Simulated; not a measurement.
# CaS (model cell, started as zinc blende): phonons and vibrational spectra, part 3 of 3

How does CaS (model cell, started as zinc blende) vibrate, and is this structure a minimum?

DFT PBEsol, scalar-relativistic, plane waves, PAW; PAW set soft_1.

So far. Step 3 (Relaxing to small forces for the phonons): The forces vanish by symmetry and the pressure is 0.003 GPa, within the tolerances set. The cell now holds 30.19 Å³/atom. Step 4 (Linear response at the zone centre): Before it was imposed, the acoustic sum rule was missed by 9.4e-5 eV/Å² and the charge sum rule by 5.5e-6 e. Small misses are needed for a sound result but don't prove that mesh and cutoff are converged. The relaxed cell has a = 6.228 Å (conventional setting).

The structure was built from a prototype and need not be the compound's stable phase.

**5. Phonons on a q mesh (continued)**

The partial phonon density of states has structure finer than the step of the table below, so its rows give means over 25 cm⁻¹, whole bins alone (the curve runs from -10 to 362 cm⁻¹). Peaks (cm⁻¹: height): Ca 74.3: 0.0173, 207.7: 0.0154, 259.3: 0.104; S 261.6: 0.126.

Phonopy on the run's constants, 15x15x15 mesh, Gaussian sigma 2.7 cm-1. Interpolated from a 4×4×4 q mesh. Partial phonon density of states against wavenumber; means over each step; values in 1/cm⁻¹/cell:

| wavenumber (cm⁻¹) | Ca | S |
| --- | --- | --- |
| 25 | 0.00244 | 0.00199 |
| 50 | 0.0101 | 0.00840 |
| 75 | 0.0149 | 0.0124 |
| 100 | 0.0117 | 0.00955 |
| 125 | 0.00781 | 0.00639 |
| 150 | 0.00263 | 0.00218 |
| 175 | 0.00440 | 0.00350 |
| 200 | 0.00968 | 0.00616 |
| 225 | 0.00370 | 0.00208 |
| 250 | 0.0301 | 0.0390 |
| 275 | 0.0158 | 0.0201 |
| 300 | 0.00380 | 0.00474 |
| 325 | 0.00233 | 0.00287 |

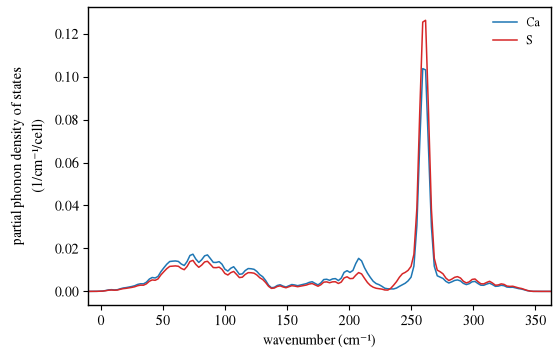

Partial phonon density of states, plotted against wavenumber.

Second derivatives of the energy by pair, one row for each kind of neighbour of each atom listed. Each entry sums the pair over the periodic images of the supercell that the q mesh stands for, and in a polar crystal it holds the long-range dipole part too. Force constants by pair, by row:

| atom | neighbour | distance (Å) | third of the trace (eV/Å²) | along the pair's line (eV/Å²) |
| --- | --- | --- | --- | --- |
| Ca1 | itself | 0 | 5.969 | – |
| Ca1 | S | 2.697 | -1.353 | -3.165 |
| Ca1 | Ca | 4.404 | -0.0467 | -0.5318 |
| Ca1 | S | 5.164 | -0.0127 | 0.2056 |
| Ca1 | Ca | 6.228 | -0.0076 | -0.108 |
| Ca1 | S | 6.787 | 0.0459 | 0.1641 |
| S2 | itself | 0 | 5.472 | – |
| S2 | Ca | 2.697 | -1.353 | -3.165 |
| S2 | S | 4.404 | -0.0132 | -0.4115 |
| S2 | Ca | 5.164 | -0.0127 | 0.2056 |
| S2 | S | 6.228 | -0.0042 | -0.0962 |
| S2 | Ca | 6.787 | 0.0459 | 0.1641 |

Harmonic thermodynamic functions per atom, from the density of states. Interpolated from a 4×4×4 q mesh. Thermodynamic functions, by row:

| T (K) | F_vib (meV/atom) | S (J/mol-atom/K) | C_V (J/mol-atom/K) |
| --- | --- | --- | --- |
| 0 | 35.24 | 0 | 0 |
| 50 | 34.51 | 4.066 | 6.595 |
| 100 | 30.62 | 11.02 | 14.03 |
| 200 | 12.47 | 23.37 | 20.94 |
| 300 | -16.64 | 32.33 | 23 |
| 400 | -53.78 | 39.07 | 23.82 |
| 500 | -97.15 | 44.43 | 24.21 |
| 600 | -145.6 | 48.87 | 24.43 |
| 700 | -198.2 | 52.65 | 24.56 |
| 800 | -254.5 | 55.93 | 24.65 |
| 900 | -314 | 58.84 | 24.71 |
| 1000 | -376.4 | 61.44 | 24.76 |

Harmonic mean-square displacement, third of the trace. Interpolated from a 4×4×4 q mesh. Mean square displacements, by row:

| T (K) | Ca1 U_eq (Å²) | S2 U_eq (Å²) |
| --- | --- | --- |
| 0 | 0.00353 | 0.00397 |
| 100 | 0.00956 | 0.01014 |
| 300 | 0.0263 | 0.02752 |
| 600 | 0.05211 | 0.05442 |

Symmetry leaves 8 wavevectors to solve. The lowest mode among them, the acoustic zeros apart, lies at q = (0, 0, 0.25) and is real, 35.4 cm⁻¹.

**6. Another isotope, element Ca, natural mass 40.078 amu**

An isotope changes the mass and not the force constants, so no new electronic calculation is needed; the shifts show which modes move this element.

The same force constants with the mass of Ca changed from 40.078 to 47.953 u (phonopy, no LO-TO term). Both lists are sorted by frequency; levels can cross, so a row need not hold one and the same mode. Modes under 3 cm⁻¹ are left out. Isotope shifts, by row:

| q | rank | natural mass (cm⁻¹) | changed mass (cm⁻¹) |
| --- | --- | --- | --- |
| 0 0 0 | 4 | 263.9 | 254.1 |
| 0 0 0 | 5 | 263.9 | 254.1 |
| 0 0 0 | 6 | 263.9 | 254.1 |
| 0 0 0.25 | 1 | 35.37 | 33.61 |
| 0 0 0.25 | 2 | 35.37 | 33.61 |
| 0 0 0.25 | 3 | 125.4 | 119.1 |
| 0 0 0.25 | 4 | 262.2 | 252.3 |
| 0 0 0.25 | 5 | 262.2 | 252.3 |
| 0 0 0.25 | 6 | 319.4 | 307.6 |
| 0 0 -0.5 | 1 | 50.24 | 47.77 |
| 0 0 -0.5 | 2 | 50.24 | 47.77 |
| 0 0 -0.5 | 3 | 219.1 | 205.9 |
| 0 0 -0.5 | 4 | 260.5 | 250.5 |
| 0 0 -0.5 | 5 | 260.5 | 250.5 |
| 0 0 -0.5 | 6 | 262.7 | 255.5 |
| 0 0.25 0.25 | 1 | 61.39 | 58.31 |
| 0 0.25 0.25 | 2 | 61.39 | 58.31 |
| 0 0.25 0.25 | 3 | 126.7 | 120.3 |
| 0 0.25 0.25 | 4 | 260.7 | 250.9 |
| 0 0.25 0.25 | 5 | 260.7 | 250.9 |
| 0 0.25 0.25 | 6 | 319.3 | 307.5 |

A mode of this element alone would shift by -8.58 %. The highest zone-centre frequency without the field goes from 263.9 to 254.1 cm⁻¹ (-3.7 %). The product of the frequency ratios over all optical modes at Γ is 0.893; the product rule, (m/m′)^(3k/2) (M′/M)^(3/2) with k = 1 such atoms and M the mass of the cell, gives 0.893.

**7. Another isotope, element S, natural mass 32.06 amu**

The same for S, from 32.06 to 33.97 u.

A mode of this element alone would shift by -2.85 %. The highest zone-centre frequency without the field goes from 263.9 to 259.8 cm⁻¹ (-1.6 %). The product of the frequency ratios over all optical modes at Γ is 0.954; the product rule, (m/m′)^(3k/2) (M′/M)^(3/2) with k = 1 such atoms and M the mass of the cell, gives 0.954.

**8. Outcome**

```json
{
  "space group after relaxation (within 0.01 Å)": "F-43m",
  "volume per atom": "30.2 Å³",
  "gap on the k-mesh": "3.59 eV",
  "highest optical mode at the zone centre (no LO-TO term)": "264 cm⁻¹",
  "top of the zone-centre spectrum with the field": "344 cm⁻¹",
  "lowest optical zone-centre mode": "264 cm⁻¹",
  "mean high-frequency dielectric constant": "3.71",
  "mean static dielectric constant": "6.29",
  "largest Born charge (third of the trace)": "1.98 e",
  "lowest mode on the q mesh (acoustic modes at Γ apart)": "35.4 cm⁻¹",
  "highest frequency on the path or at a solved wavevector": "344 cm⁻¹",
  "zero-point energy per atom": "35.2 meV",
  "heat capacity at 300 K": "23.0 J/(mol atoms K)",
  "vibrational entropy at 300 K": "32.3 J/(mol atoms K)",
  "Debye temperature (second moment)": "388 K",
  "imaginary modes on the 4×4×4 q mesh": "none"
}
```

**Reading.** The structure is a minimum as far as tested: no mode is imaginary at the 8 irreducible wavevectors of the 4×4×4 mesh, and the softest away from the acoustic zeros lies at 35 cm⁻¹. Without the field, the optical modes at Γ form one degenerate level at 264 cm⁻¹. With the macroscopic field of the longitudinal modes the top of the zone-centre spectrum lies at 344 cm⁻¹, against 264 cm⁻¹ without it. Lattice motion raises the mean dielectric constant from 3.707 to 6.293. The strongest infrared line is at 264 cm⁻¹. Averaged over orientations, the strongest Raman line at 532 nm and 300 K is at 264 cm⁻¹, among the modes without the field; their longitudinal partners can be Raman active too. The program warns that the interpolation holds no quadrupole term, so branches close to Γ can be off in this crystal. The PAW files were made for PBE and serve the other functionals too. The starting cell was built on a prototype and not taken from a measurement, so the phase need not exist. These are harmonic frequencies at zero temperature: anharmonic shifts, linewidths and thermal expansion are left out.

Wall times in the study that this comes from, which may hold more runs than are used here (PBEsol, CaS, 2 atoms, cutoff 420 eV), all on 4 threads of Arm Neoverse V2, shared host:

| run | k-mesh | q-mesh | wall time |
| --- | --- | --- | --- |
| SCF | 6×6×6 | – | 0.49 s |
| cell relaxation | 6×6×6 | – | 1.8 s |
| cell relaxation | 8×8×8 | – | 2.4 s |
| DFPT phonons and Raman tensors | 8×8×8 | – | 46 s |
| DFPT phonons | 8×8×8 | 4×4×4 | 71 s |

[Logs are printed without paths, hosts, clocks, repeated set-up lines and the standing remarks that a program may print on its own settings, such as how far it seeks lower states.]

[Hosts, paths, dates, database ids (printed as entryN), source tags and the programs' standing remarks are cut or masked in the printed files.]
